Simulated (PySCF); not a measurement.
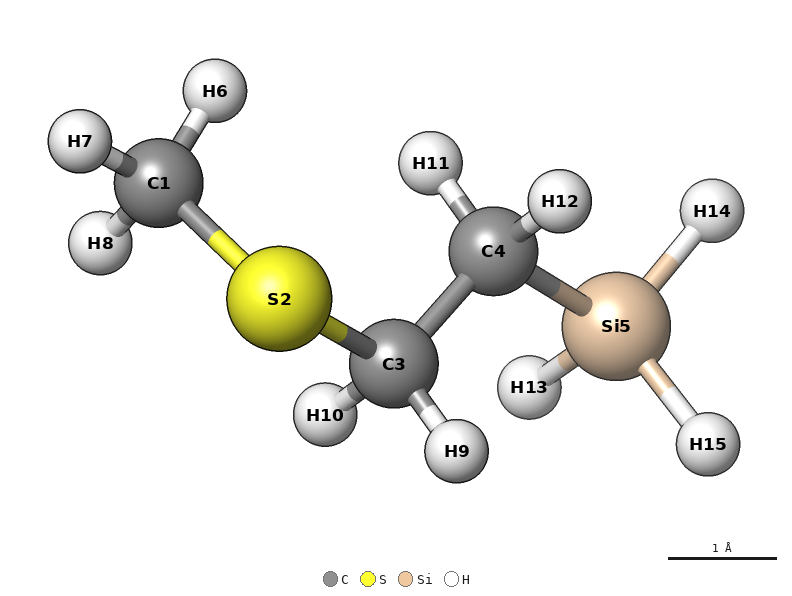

The view is orthographic, and the bar gives the scale. Computed geometry: PBE0-D3(BJ)/def2-SVP optimisation. No frequency run is at hand to confirm it as a minimum.

Reconstruct the coordinates (Å) as seen: x to the right, y up, z towards the viewer, origin at the mean of the atomic positions.

```xyz
15
C3H10SSi
C   -2.28   0.88   0.97
S   -1.16  -0.19   1.89
C   -0.09  -0.79   0.54
C    0.83   0.25  -0.07
Si   1.97  -0.45  -1.40
H   -1.75   1.74   0.52
H   -3.01   1.27   1.69
H   -2.82   0.32   0.19
H    0.49  -1.61   1.01
H   -0.73  -1.27  -0.22
H    0.25   1.07  -0.52
H    1.45   0.71   0.72
H    1.17  -1.02  -2.53
H    2.86   0.62  -1.94
H    2.82  -1.54  -0.84
```

Run time: the PBE0-D3(BJ)/def2-SVP geometry optimisation behind this (15 atoms in its input) needed 22 s (wall time) on one thread of Arm Neoverse V2, with a peak memory of 0.49 GiB. The host was shared with other jobs, which can slow a run.
